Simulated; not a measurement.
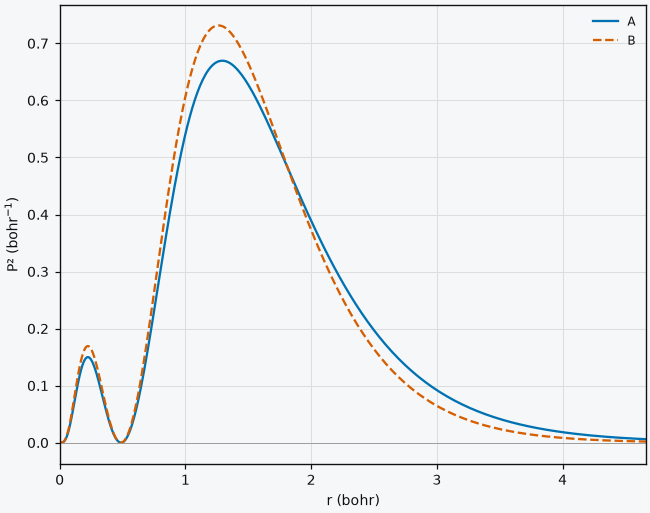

Two charge states of argon were computed: Ar in [Ne] 3s2 3p6; Ar⁺ in [Ne] 3s2 3p5 (open shells shared over both j by 2j + 1). The calculation used the in-house radial solver at this level: Dirac Kohn-Sham, PBE, spin-unpolarised, spherical densities, point nucleus. The speed of light is set to 171.295 atomic units.

The plot shows P² of the 3p3/2 orbital in both runs (large components where relativistic).

Which curve belongs to which run?

Answer. A is Ar in [Ne] 3s2 3p6 (⟨r⟩ = 1.67 bohr, eigenvalue −10.2 eV); B is Ar⁺ in [Ne] 3s2 3p5 (open shells shared over both j by 2j + 1) (⟨r⟩ = 1.56 bohr, eigenvalue −22.1 eV). Fewer electrons screen less, so the orbital shrinks.

Cost: two timed runs behind this took 0.07 s of wall time each, on one thread (processor not recorded).
